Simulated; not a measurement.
# States layer by layer in Rb/Co(0001)

The density of states of Rb/Co(0001), projected onto the atoms of each layer (PBE, 7 × 7 k-points in the plane). Symbols along the top name the layers, the dashed line is the Fermi level. The brightest or darkest 1 % of values share one colour.

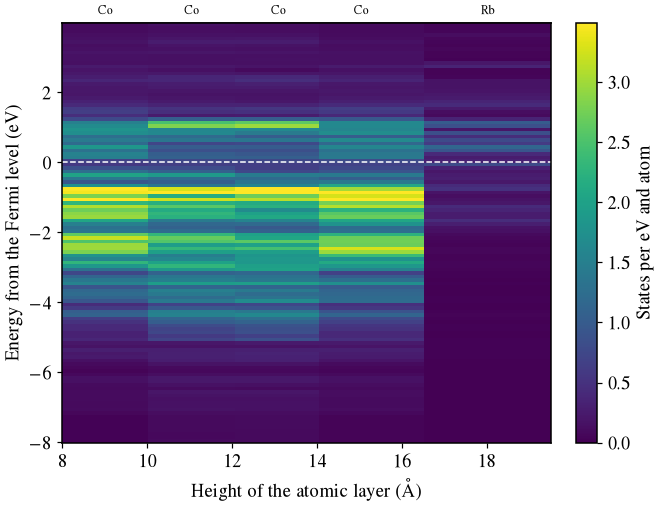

Within 1 eV of the Fermi level the Co layers at 9.0 and 15.0 Å have the most states, 1.64 per eV and atom, and the Rb layer at 18.0 Å (one atom a cell, where full layers have four) the fewest, 0.46. There is one Rb atom to 21.8 Å² of surface. Rb sits on the upper face alone, in fcc hollows; whether it would rather sit elsewhere isn't told here. The lower face is bare.

Unless a measurement is named, the values are calculated.

The run (relaxation of atoms and DOS, PBE, spin-polarised, RbCo16, 17 atoms, k-mesh 7×7×1, cutoff 420 eV) took 7.7 min on 4 threads of Arm Neoverse V2, shared host.
